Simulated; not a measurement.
```xyz
4
charge 0, multiplicity 1
N    -0.2318    0.5701   -3.0657
H     0.7452    0.7256   -2.8501
H    -0.2678   -0.1373   -3.7894
H    -0.5874    1.4277   -3.4700
```

Work out the structure from the coordinates.

The molecule is NH3. The point group is C3v. Coordination: 1 N trigonal pyramidal.

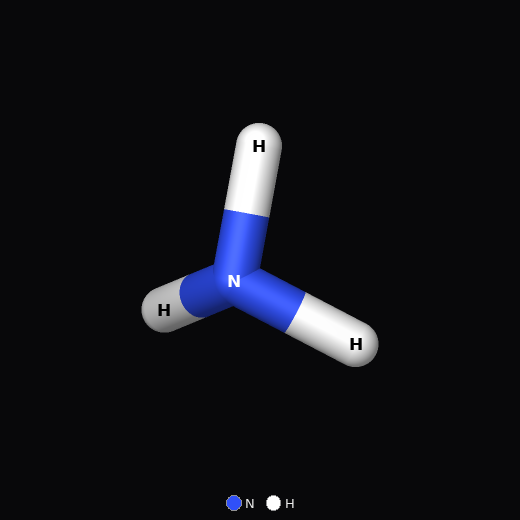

Source: calculation with the program.

The run behind this (4 atoms in its input) took 0.25 s of wall time on 4 threads of AMD EPYC 7R13. The host was shared with other jobs. The program was a development build.
